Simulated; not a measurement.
WH3Cl4F: several calculations on one system

**1. Relaxation**

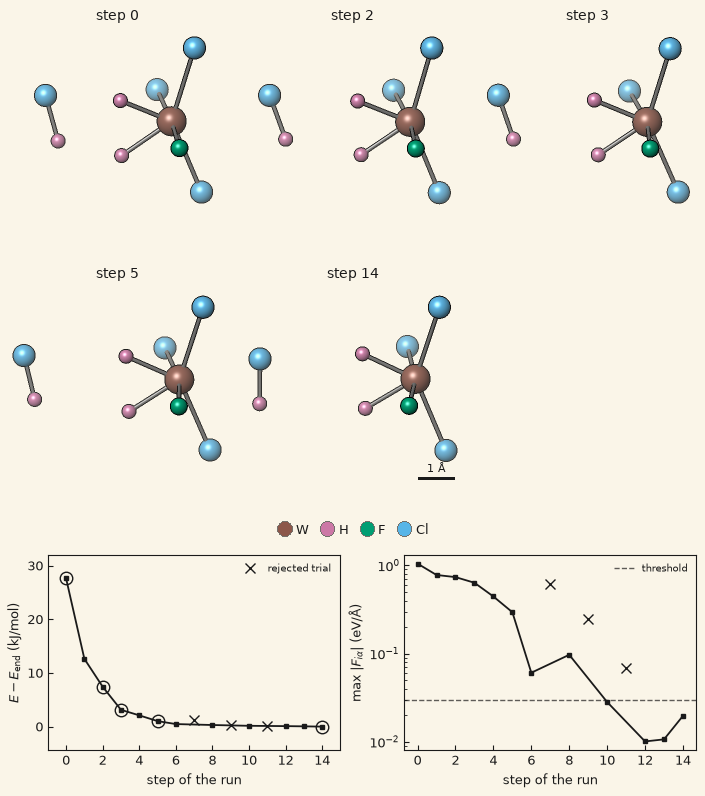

Frames of a relaxation of WH3Cl4F, marked on the history of the run. The picture is a ball-and-stick view, seen at a tilt.

The run was meant to prepare an end point of a later path (reaction) calculation, from a guessed geometry; whether the relaxed structure still is that end point isn't judged here.

Level of theory: RKS PBE0/def2-SVP. Set-up: no spin polarisation; force threshold 0.03 eV/Å; at most 50 steps.

Question: Describe the path.

Answer: The energy falls by 27.6 kJ/mol in 11 accepted moves (14 points after the start). Largest force component: 1 eV/Å at the start, 0.02 eV/Å at the end. The line search rejected the trial steps at points 7, 9, 11 of the run, counted from 0. The forces were under the threshold at step 10 (counted from 0), but the run went on from there. An H atom moves most after the best rigid fit: 0.95 Å. Largest moves by element: H 0.95 Å, Cl 0.63 Å, W 0.25 Å, F 0.15 Å. Some distances before and after: Cl–H 1.330 → 1.286 Å, H–W 1.703 → 1.666 Å, H–W 1.656 → 1.665 Å, Cl–W 2.324 → 2.319 Å. Among the angles between lasting bonds that change: F–W–Cl 176.5° → 168.7°, H–W–Cl 92.4° → 84.9°, H–W–F 88.6° → 85.2°. From step 0 to 2: a Cl atom moves most (0.31 Å), energy −20.2 kJ/mol. From step 2 to 3: an H atom moves most (0.20 Å), energy −4.29 kJ/mol. From step 3 to 5: an H atom moves most (0.26 Å), energy −2.11 kJ/mol. From step 5 to 14: an H atom moves most (0.31 Å), energy −1.03 kJ/mol.

```
step  E − E(0), kJ/mol  largest force component, eV/Å      note
   0              0.00                         1.0480          
   1            -14.99                         0.7793          
   2            -20.18                         0.7373          
   3            -24.48                         0.6362          
   4            -25.51                         0.4443          
   5            -26.58                         0.2948          
   6            -27.13                         0.0607          
   7            -26.34                         0.6191  rejected
   8            -27.31                         0.0969          
   9            -27.26                         0.2450  rejected
  10            -27.46                         0.0282          
  11            -27.45                         0.0693  rejected
  12            -27.52                         0.0101          
  13            -27.56                         0.0106          
  14            -27.61                         0.0197
```

**2. Relaxation**

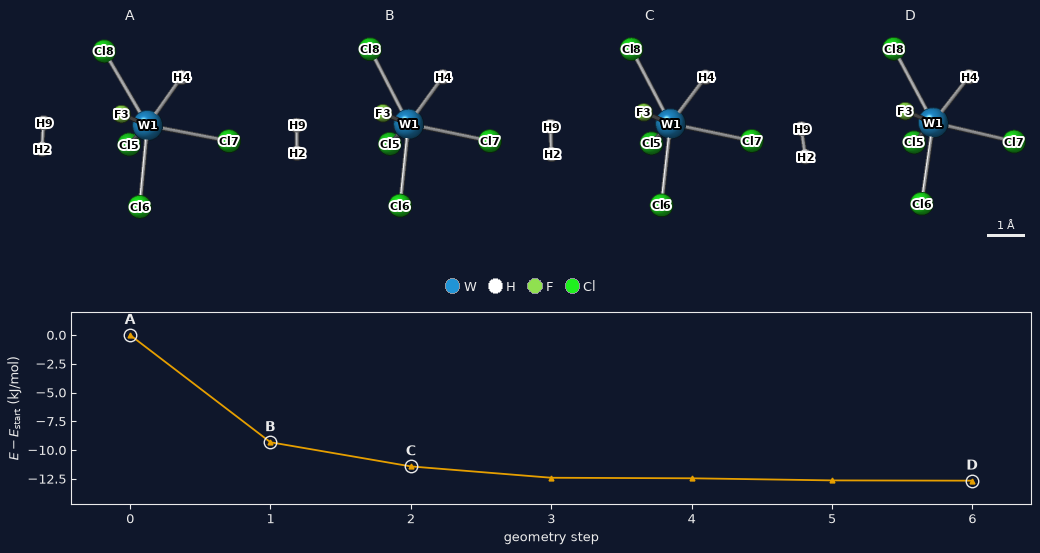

Frames of a relaxation of WH3Cl4F, marked on the history of the run. A ball-and-stick model, seen face on.

The run was meant to prepare an end point of a later path (reaction) calculation, from a guessed geometry; whether the relaxed structure still is that end point isn't judged here.

The calculation used RKS PBE0/def2-SVP. Settings: no spin polarisation; force threshold 0.03 eV/Å; at most 50 steps.

### What happens along the run?

The atom that moves furthest after the best rigid fit is H9 (0.62 Å). Largest moves by element: H 0.62 Å, Cl 0.27 Å, W 0.17 Å, F 0.14 Å. Near-neighbour distances that change, for instance: W1–H9 2.811 → 3.566 Å, W1–H2 2.922 → 3.578 Å, W1–Cl8 2.372 → 2.318 Å, H2–H9 0.720 → 0.761 Å. Bond angles that change, for instance: H4–W1–Cl5 125.3° → 127.9°, F3–W1–Cl7 123.4° → 125.6°, F3–W1–Cl5 145.0° → 142.9°. After 6 geometry steps the energy has fallen by 12.7 kJ/mol. The largest force component goes from 1.8 to 0.029 eV/Å. From step 0 to 1: H9 moves most (0.19 Å), energy −9.32 kJ/mol. From step 1 to 2: H9 moves most (0.17 Å), energy −2.10 kJ/mol. From step 2 to 6: H9 moves most (0.26 Å), energy −1.24 kJ/mol.

```
step  E − E(0), kJ/mol  largest force component, eV/Å
   0              0.00                         1.7500
   1             -9.32                         0.2175
   2            -11.42                         0.1578
   3            -12.40                         0.0541
   4            -12.45                         0.2807
   5            -12.63                         0.0702
   6            -12.66                         0.0291
```

Limits of the set-up: the start holds two separate molecules, 2.6 Å apart at their closest, whose relative position is a soft coordinate and is computed without a dispersion correction.

**3. Path**

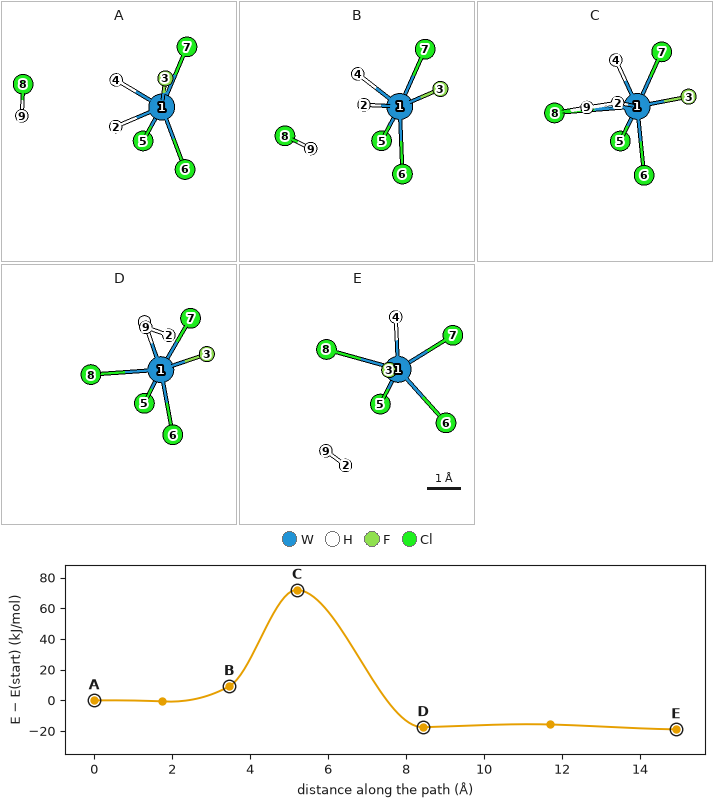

NEB run on WH$_{3}$Cl$_{4}$F, made up at the start of WH$_{2}$Cl$_{3}$F and HCl. Images are numbered from 0 (start) to 6 (end). Frames A to E are images 0, 2, 3, 4, 6. Style: ball-and-stick. Shown at a tilt.

Computed with an electronic-structure code, RKS PBE0/def2-SVP. Run with 5 movable images; climbing image; force threshold 0.05 eV/Å; iteration limit 60; starting path through a guess of the saddle point.

**What happens along the path, and what is the barrier?**

The energy climbs by 72.0 kJ/mol to image 3 and then falls by 90.9 kJ/mol, so the end point sits at −18.9 kJ/mol. The path has more than one stage, and so few images may leave a stage unresolved. Breaking: Cl8–H9 (1.29 → 1.53 at the top → 3.35 Å), W1–H2 (1.67 → 1.78 at the top → 3.58 Å). Forming: H2–H9 (2.95 → 1.03 at the top → 0.76 Å), W1–Cl8 (4.38 → 2.59 at the top → 2.32 Å). The band converged in 30 iterations. The largest component of the band force went from 7 to 0.049 eV/Å. The climbing image converged on the top of the path. Its vibrational analysis gives one imaginary mode (545i cm⁻¹), as a transition state must have.

Limits of the set-up: the start holds two separate molecules, 2.9 Å apart at their closest, whose relative position is a soft coordinate and is computed without a dispersion correction.

Wall time of the runs: PBE0/def2-SVP relaxation (2 runs, 9 atoms), 26 to 52 s each; PBE0/def2-SVP vibrational analysis, 2 min; PBE0/def2-SVP path search (9 atoms), 8.7 min. They ran on 4 threads of Arm Neoverse V2. Launch command: `dft run input.yaml --threads 4 --pin off --max-ram 5120MiB --backend cpu --events-out ev --progress --plain --runs-dir out`. Each time covers all that its run computed. The hosts were shared, and the program was a development build.
